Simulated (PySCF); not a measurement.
# C4H11N3OSi: what the fields show

```xyz
20

C    -1.6178    0.8058    0.9502
Si   -1.2889   -0.1992   -0.6358
N    -2.2964   -1.5829   -0.8984
O    -1.5388    0.8983   -1.8112
N     0.3020   -0.8645   -0.7867
C     1.4965   -0.0714   -0.7596
C     2.0266    0.1673    0.6736
C     3.2280    0.9542    0.6572
N     4.1863    1.5776    0.6229
H    -1.3784    0.2394    1.8465
H    -2.6628    1.0924    1.0170
H    -1.0362    1.7225    0.9672
H    -3.2763   -1.4007   -1.0384
H    -2.1949   -2.3754   -0.2877
H    -1.4703    0.6252   -2.7225
H     0.4588   -1.8039   -0.4588
H     2.2805   -0.5613   -1.3495
H     1.2702    0.8918   -1.2204
H     2.2413   -0.7928    1.1530
H     1.2654    0.6883    1.2587
```

Geometry: GFN2-xTB.

The calculation used PBE0/pcSseg-1, SCF density, gas phase, non-relativistic (PySCF).

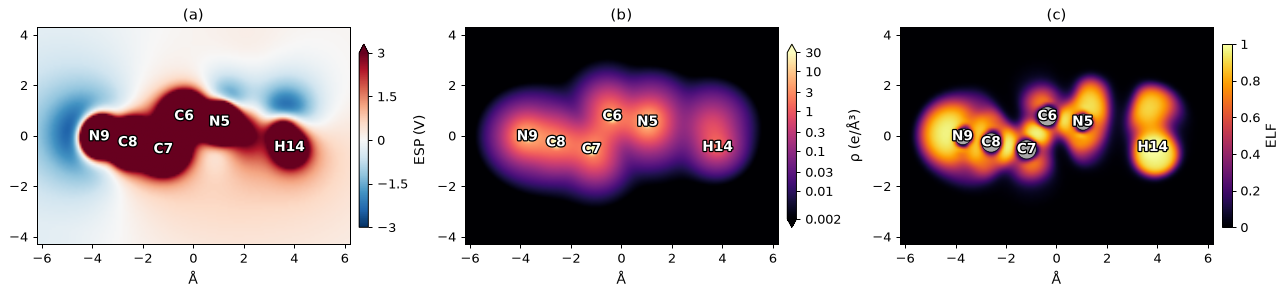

Figure 1. (a) electrostatic potential; (b) total electron density; (c) electron localisation function on the plane of atoms C6, C7 and C8. Grey discs cover the atomic cores in the ELF map.

Q: What do the fields say about this system?

A:
- The section cuts through N, C and H sites.
- C–N (1.14 Å): ρ is about 3.6 e/Å³ halfway; the ELF peaks at about 0.85 between the atoms; a short, multiple covalent bond.
- C–C (1.44 Å): ρ is about 1.9 e/Å³ halfway; the ELF peaks at about 0.95 between the atoms, as expected for a covalent bond.
- C–C (1.55 Å): ρ at the midpoint is about 1.6 e/Å³; the ELF peaks at about 0.95 between the atoms; localised, covalent bonding.
- The ELF also peaks beside N9 and N5, away from the bonds: lone-pair regions.
- In this plane, outside the dense part of the molecule, the potential is most negative (−2.4 V) near N9.

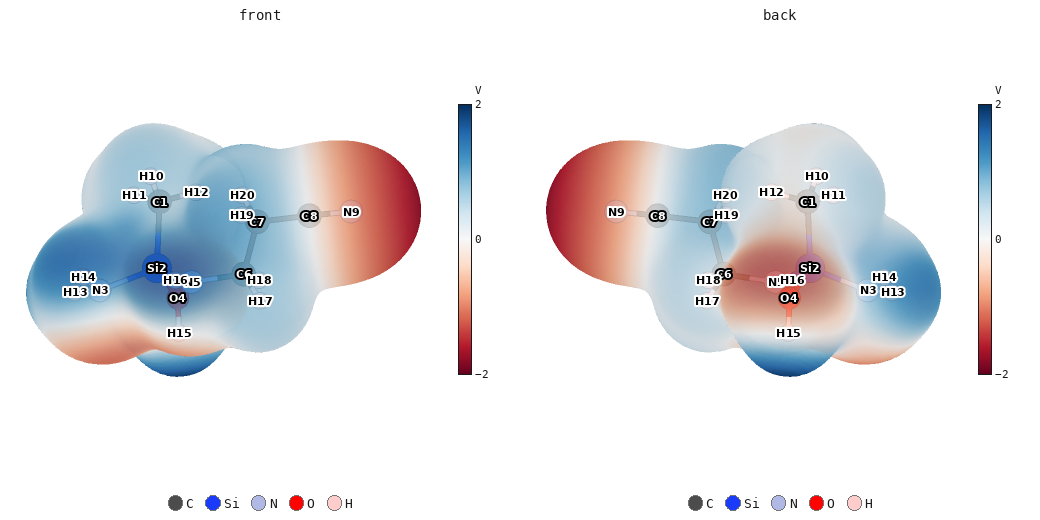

Figure 2. The electrostatic potential painted on the density surface at 0.001 e/bohr³, seen from the front and from behind; red is negative and blue positive.

Q: Which sites attract a positive test charge, and which a negative one?

A: A positive charge is drawn to the negative regions and a negative charge to the positive ones. The most negative region (about −1.8 V, or −42 kcal/mol for a unit charge) lies over N9, the most positive (about +1.8 V, or +42 kcal/mol for a unit charge) over H15. N9 is a likely acceptor of a hydrogen bond.

Run time: the PBE0/pcSseg-1 NMR shielding run behind this (20 atoms in its input) took 2.4 min on one thread of Intel Xeon at 2.5 GHz, with a peak memory of 1 GiB. The host was shared, so the time is rough.
